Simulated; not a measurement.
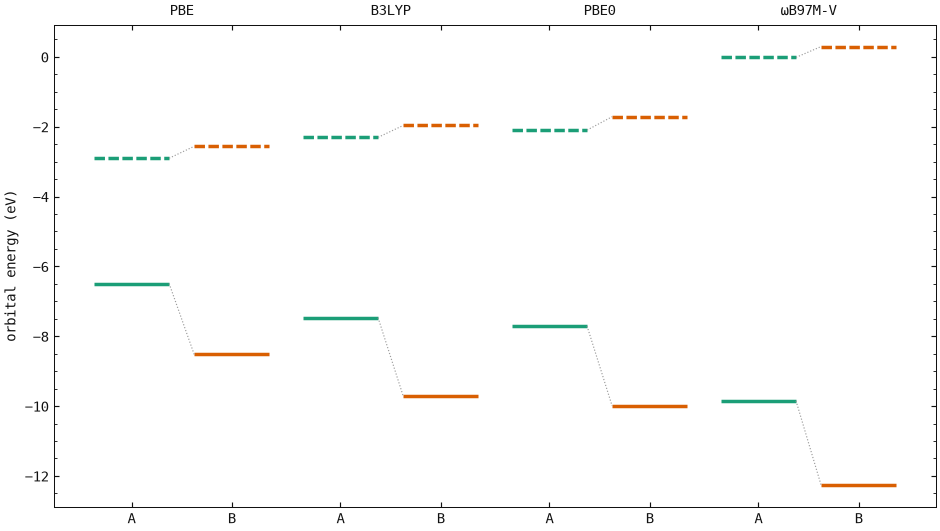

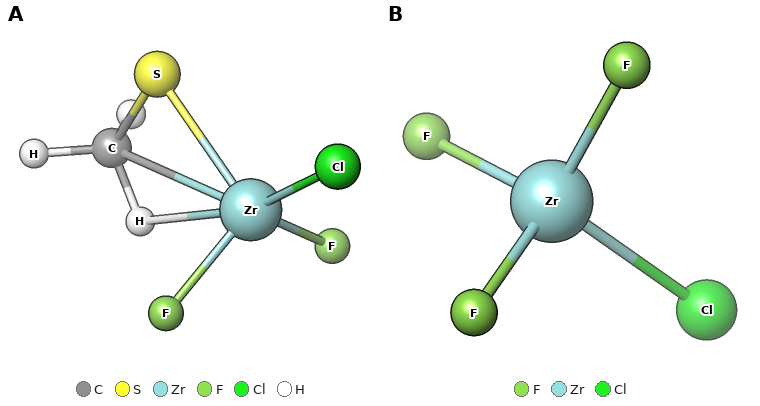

One change: A, CH₃ClF₂SZr (SMILES C[S][Zr]([F])([F])[Cl]), becomes B, ZrClF₃ (SMILES [F][Zr]([F])([F])[Cl]). CH₃S (bound through S) on Zr is replaced by F. HOMO (solid) and LUMO (dashed) computed in def2-TZVPP at PBE0-D4/def2-TZVP geometries, both minima by their frequencies, gas phase. Empty levels above zero depend strongly on the basis.

What does the change do to HOMO and LUMO?

Answer. PBE: the HOMO falls by 2.03 eV, the LUMO rises by 0.34 eV, and the separation goes from 3.59 to 5.96 eV. B3LYP: the HOMO falls by 2.24 eV, the LUMO rises by 0.34 eV, and the separation goes from 5.17 to 7.75 eV. PBE0: the HOMO falls by 2.29 eV, the LUMO rises by 0.38 eV, and the separation goes from 5.61 to 8.28 eV. ωB97M-V: the HOMO falls by 2.41 eV, the LUMO rises by 0.31 eV, and the separation goes from 9.84 to 12.56 eV.

Do the functionals agree on the effect?

Answer. They agree on the direction for both levels; the HOMO shift lies between −2.41 and −2.03 eV and the LUMO shift between 0.31 and 0.38 eV, while the separations themselves differ by up to 6.6 eV between functionals.

Note: core potentials past krypton; one conformer of each flexible molecule.
